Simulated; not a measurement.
System: Ge(111)-(1x1)-Au, H3 site, H below.

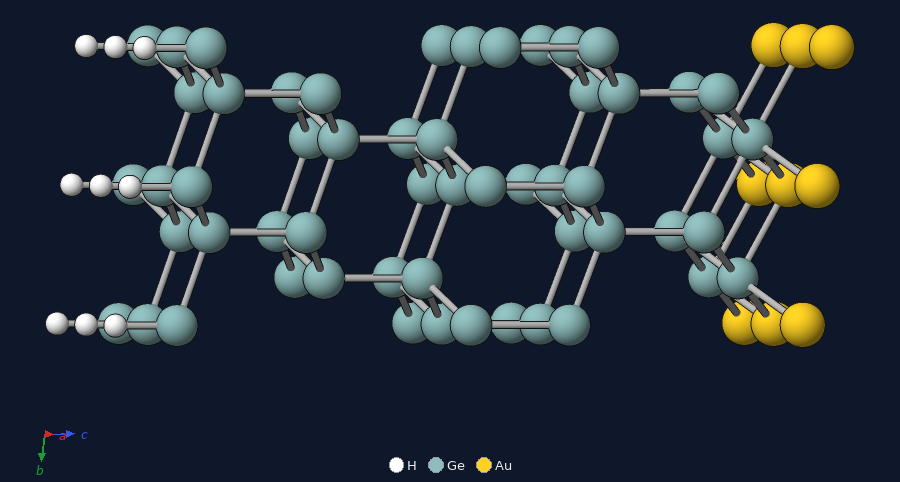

The structure (hydrogen white, germanium teal, gold yellow). Bonds to atoms that aren't drawn are left out. 2×2×1 cells are drawn. Some periodic images of atoms are drawn too.

The cell holds 12 atoms: 1 H, 10 Ge and 1 Au. Its edges and angles: a = 4.002 Å, b = 4.002 Å, c = 34.888 Å, α = 90.0°, β = 90.0°, γ = 120.0°. Vacuum lies along c.

```xyz
12
Lattice="4.0022 0.0000 0.0000 -2.0011 3.4660 0.0000 0.0000 0.0000 34.8882" Properties=species:S:1:pos:R:3
H     0.0000    0.0000    8.9427
Ge    0.0000    0.0000   10.5000
Ge    2.0011    1.1553   11.3170
Ge    2.0011    1.1553   13.7678
Ge    0.0000    2.3107   14.5848
Ge    0.0000    2.3107   17.0739
Ge    0.0000    0.0000   17.9395
Ge    0.0000    0.0000   20.4298
Ge    2.0011    1.1553   21.3112
Ge    2.0011    1.1553   23.8281
Ge    0.0000    2.3107   25.0584
Au    0.0000    0.0000   26.3276
```

Level of theory: plane-wave DFT, PBE, built-in PAW. Run with cutoff 420 eV, 12×12×1 k-mesh, smearing width 0.05 eV, surface Ge(111)-(1x1)-Au, H3 site, H below, PAW set soft 2. The in-plane lattice is held at a typed value, so part of the relaxation answers the strain against the functional's own lattice constant. Image-potential states are missing at this level, since the potential falls off too fast in the vacuum.

Shares of the projected weight; 12 atomic layers.

Predict the electronic bands.

An even count of 160 valence electrons could fill 80 bands, but bands overlap in energy here, so the system is a metal. Of the bands kept, 5 cross the Fermi level on this path.

Electronic bands along the path, in eV, zero at the Fermi level:

| point | band 77 | band 78 | band 79 | band 80 | band 81 | band 82 | band 83 | band 84 |
| --- | --- | --- | --- | --- | --- | --- | --- | --- |
| Γ | 0.04 | 0.04 | 0.21 | 0.53 | 0.78 | 0.78 | 0.86 | 1.07 |
| M | -1.81 | -1.41 | -1.39 | -0.66 | -0.65 | 1.02 | 1.14 | 1.29 |
| K | -2.42 | -2.34 | -1.91 | -0.51 | 0.01 | 1.23 | 2.02 | 2.16 |
| Γ | 0.04 | 0.04 | 0.21 | 0.53 | 0.78 | 0.78 | 0.86 | 1.07 |

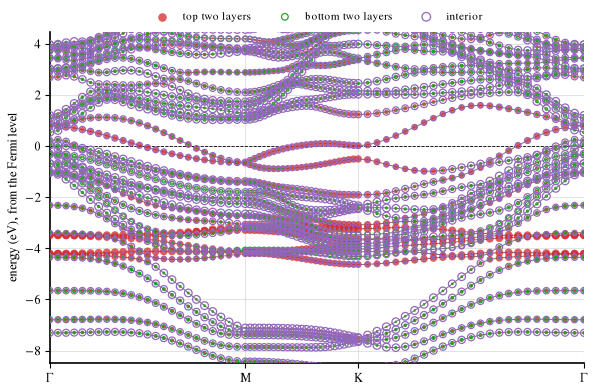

Electronic bands along the path; dots are coloured as in the legend, and their area grows with the weight.

Measured cost of this study's runs, whether or not they are used above (Ge10HAu, 12 atoms, cutoff 420 eV), all on 8 threads of Arm Neoverse V2, shared host:

| run | level | k-mesh | runs | wall time |
| --- | --- | --- | --- | --- |
| relaxation of atoms | PBE | 12×12×1 | 1 | 69 s |
| SCF, bands and DOS | PBE | 12×12×1 | 1 | 65 s |
| SCF and bands | PBE, spin-orbit | 12×12×1 | 2 | 6.1 to 7.2 min each |
| SCF, bands and DOS (altered settings) | PBE | 18×18×1 | 1 | 2.1 min |

[Logs are printed without paths, hosts, clocks, repeated set-up lines and the standing remarks that a program may print on its own settings, such as how far it seeks lower states.]

[Hosts, paths, dates, database ids (printed as entryN), source tags and the programs' standing remarks are cut or masked in the printed files.]

[Maps of the electrostatic potential energy from the program leave out the sawtooth potential of an applied field or a dipole correction, so their vacuum need not be flat; planar profiles and work functions include it.]
